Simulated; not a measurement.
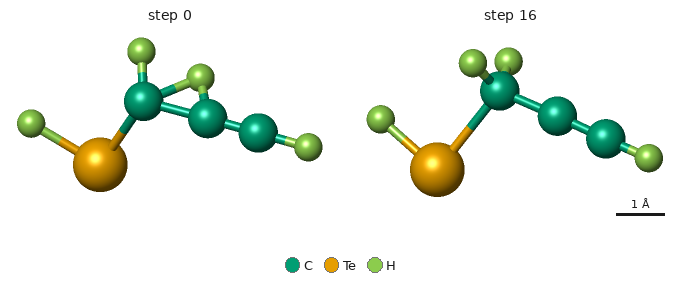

The structure of C3H4Te before (left) and after (right) a relaxation, at one scale.

A ball-and-stick model, seen at a tilt.

The run was meant to prepare an end point of a later path (hydrogen shift) calculation, from a guessed geometry; whether the relaxed structure still is that end point isn't judged here.

Computed with an electronic-structure code, RKS PBE-D4/def2-SVP.

Input file:
```yaml
crystal:
  periodic: [false, false, false]
  atoms:
    - { symbol: C, position_ang: [-0.8829, 1.6344, -1.0288] }
    - { symbol: C, position_ang: [-0.2959, 0.8475, -0.4434] }
    - { symbol: C, position_ang: [0.452, -0.1534, 0.2696] }
    - { symbol: Te, position_ang: [-0.5587, -1.9686, 0.3954] }
    - { symbol: H, position_ang: [-1.4907, 2.3997, -1.5832] }
    - { symbol: H, position_ang: [-0.1985, 0.96975, 0.63533] }
    - { symbol: H, position_ang: [0.7258, 0.2144, 1.3122] }
    - { symbol: H, position_ang: [0.7029, -2.7065, 1.2733] }
basis:
  gaussian: { orbitals: def2-SVP }
hamiltonian:
  xc: pbe
  dispersion: d4
relax:
  f_tol: 0.02
  max_steps: 50
```

Run as
```bash
dft run input.yaml --threads 2 --pin off --max-ram 3072MiB --backend cpu --events-out ev --progress --plain --runs-dir out
```

Question: Summarise the run.

Answer: The energy falls by 443.0 kJ/mol in 15 accepted moves (16 points after the start). Largest force component: 9.7 eV/Å at the start, 0.0095 eV/Å at the end. The line search rejected the trial step at point 13 of the run, counted from 0. The atom that moves furthest after the best rigid fit is H6 (1.18 Å). By element the largest moves are H 1.18 Å, C 0.53 Å, Te 0.33 Å. Among the contacts that change: C2–H6 1.090 → 2.123 Å, C3–H6 1.348 → 1.107 Å, C3–Te4 2.081 → 2.225 Å, C1–C2 1.143 → 1.224 Å. Bonds break: C2–H6 (1.09 → 2.12 Å). Among the angles between lasting bonds that change: C2–C3–H6 45.9° → 112.0°, H6–C3–H7 66.3° → 109.5°, Te4–C3–H6 118.4° → 106.7°. The run took 11 s on 2 threads of Intel(R) Xeon(R) 6975P-C (Granite Rapids), on a shared host, peak memory 0.14 GiB.
